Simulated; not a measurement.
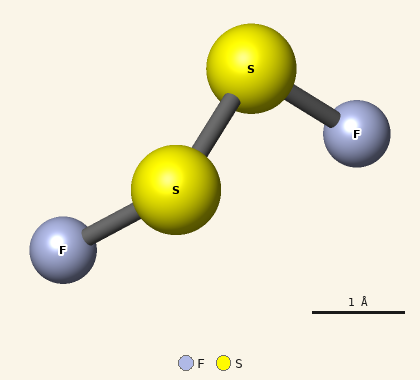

Figure 1. The structure (ball-and-stick view, seen at a tilt). Bond lengths as drawn: F–S 1.63 Å and S–S 1.89 Å.

**Run report: S₂F₂, energy and gradient calculation**

System: S₂F₂ (Difluorodisulfane), SMILES FSSF.
Method: B2PLYP/cc-pVDZ, RKS.

The geometry comes from this level: PBE0-D4/def2-TZVP. Figures and captions count atoms from 1; the log counts them from 0 in places.

Input file
```yaml
crystal:
  periodic: [false, false, false]
  atoms:
    - {symbol: F, position_ang: [-1.783750, -0.199930, -0.621590]}
    - {symbol: S, position_ang: [-0.467670, 0.764150, -0.632370]}
    - {symbol: S, position_ang: [1.044990, -0.276390, -0.184720]}
    - {symbol: F, position_ang: [1.206410, -0.287820, 1.438680]}
basis:
  gaussian:
    orbitals: cc-pVDZ
    final_grid: {core_spheres: 2, valence_spheres: 2, degree: 5}
magnetization: {spin_polarized: false, initial_magnetization: 0}
hamiltonian: {xc: {name: B2PLYP}}
output: {forces: true, orbitals: {seedname: orbitals}}
```

Launch command:
```bash
dft run job.yaml --threads 1 --pin off --max-ram 3480MiB --events-out events.jsonl --progress --plain --runs-dir runs
```

What the program printed
```
Functional definition: B2PLYP
  name "B2PLYP"
  parameter a = 0.53
  parameter c = 0.27
  exchange = (1 - a)*b88_x + a*exact_x
  correlation = (1 - c)*lyp_c + c*(mp2_os + mp2_ss)
648 factors; integrals over basis functions are off by at most 1.4e-3 eV
mean field evaluation 1: about -27083.1812 eV, gradient 3.5e1 eV
mean field evaluation 2: about -27083.8865 eV, gradient 3.6e1 eV
mean field evaluation 4: about -27086.1417 eV, gradient 2.6e0 eV
mean field evaluation 8: about -27086.1655 eV, gradient 1.5e-1 eV
mean field evaluation 16: about -27086.1658 eV, gradient 2.0e-4 eV
mean field -27086.16578905 eV, -995.3982330850 hartree, gradient 1.1e-6 eV, S^2 0.000000; 0 other end points of the search recorded, 0 dependent functions left out
12 core orbitals not correlated: weight in the atoms' cores, before any rotation towards them, 1.000 or more for the frozen orbitals, at most 0.000 for the correlated occupied ones
reference -27086.16579686 eV, -995.3982333721 hartree; 13, 13 occupied and 39, 39 virtual orbitals, 648 factors
second order -21.13960345 eV of doubles, -0.00000000 eV of singles
the calculation of the forces begins
Total energy: -27091.87348979 eV, -995.6079872186 hartree
Atom 0 at    -1.783750    -0.199930    -0.621590 Å, force     0.255109     0.161440    -0.104283 eV/Å
Atom 1 at    -0.467670     0.764150    -0.632370 Å, force    -1.311991     0.596897    -0.189789 eV/Å
Atom 2 at     1.044990    -0.276390    -0.184720 Å, force     1.021910    -0.841972     0.600342 eV/Å
Atom 3 at     1.206410    -0.287820     1.438680 Å, force     0.034972     0.083635    -0.306269 eV/Å
Dipole moment:     0.183025     0.154629    -0.259036 e Å
```

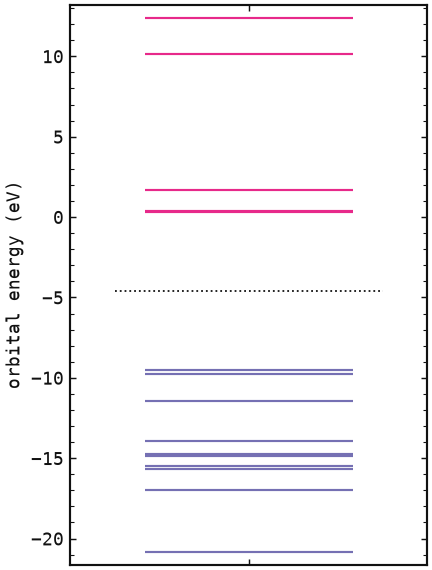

Figure 2. Orbital energies near the frontier; the dotted line parts filled from empty levels, and levels within 0.02 eV of each other stand side by side. Highest filled −9.52 eV, lowest empty 0.30 eV, 9.82 eV apart.

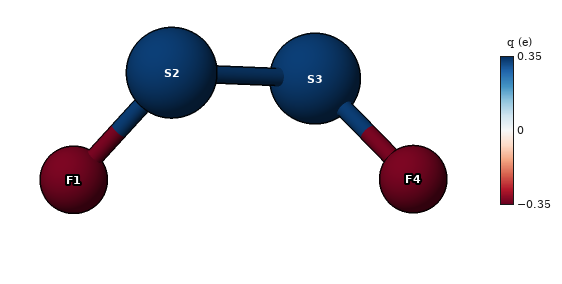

Figure 3. Mulliken charges, as the colour of each atom (ball-and-stick view, seen at a tilt; atoms are numbered from 1 in the order of the input). By element: F −0.33 and S +0.33 e.

Key numbers

```json
{"quantity": "outcome", "value": "converged"}
{"quantity": "total energy", "value": "−995.607987 hartree"}
{"quantity": "SCF energy", "value": "−995.398233 hartree"}
{"quantity": "basis functions", "value": "64"}
{"quantity": "largest force", "value": "1.454 eV/Å"}
{"quantity": "SCF solution under orbital rotations", "value": "stable"}
{"quantity": "HOMO", "value": "−9.52 eV"}
{"quantity": "LUMO", "value": "0.30 eV"}
{"quantity": "dipole moment", "value": "1.69 D"}
{"quantity": "hardware", "value": "1 thread of Arm Neoverse V1, 24 GiB of memory available, shared host"}
{"quantity": "wall time", "value": "2 s"}
{"quantity": "peak memory", "value": "0.12 GiB"}
```
